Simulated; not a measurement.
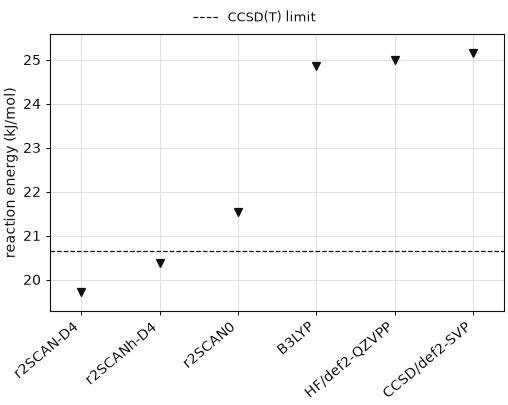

Electronic reaction energy of CH₅GeIO (C[O][GeH2][I]) + TiH₃O₃F ([OH][Ti]([OH])([OH])[F]) → CH₆GeO₂ (C[O][GeH2][OH]) + TiH₂O₂IF ([OH][Ti]([OH])([F])[I]) (SMILES in brackets) at several levels (functionals in def2-TZVPP unless a basis is named), isolated molecules at PBE0-D4 triple-zeta geometries, minima by their frequencies, no zero-point or thermal terms. The line is frozen-core CCSD(T) at the basis limit (MP2 extrapolated from triple and quadruple zeta, plus CCSD(T) less MP2 in a smaller set). No dispersion term is added to r2SCAN0 and B3LYP. The distance of CCSD/def2-SVP to the limit includes basis error. Core potentials past Kr. The limit lies 5.2 kJ/mol from CCSD(T)/def2-TZVPP, so the line itself is uncertain by a part of that.

Question: What do zero-point energy and temperature add?

Answer: Zero-point change 3.2 kJ/mol; at 298.15 K and 1 bar the CCSD(T) limit plus thermal terms gives an enthalpy of reaction of 23.3 and a free energy of 25.3 kJ/mol (harmonic PBE0-D4 modes, ideal gas).

Question: Give the values.

Answer:
```csv
level,kJ/mol,less CCSD(T) limit
r2SCAN-D4,19.7,−1.0
r2SCANh-D4,20.4,−0.3
r2SCAN0,21.5,0.9
B3LYP,24.9,4.2
HF/def2-QZVPP,25.0,4.3
CCSD/def2-SVP,25.1,4.5
CCSD(T) limit,20.7,0.0
```

Known limits of this run: no scalar relativity up to krypton; outer-core shells are correlated without core-valence functions, which makes the correlated values less sure; spin-orbit coupling is left out, and with I it can shift these values; one conformer of each flexible molecule.
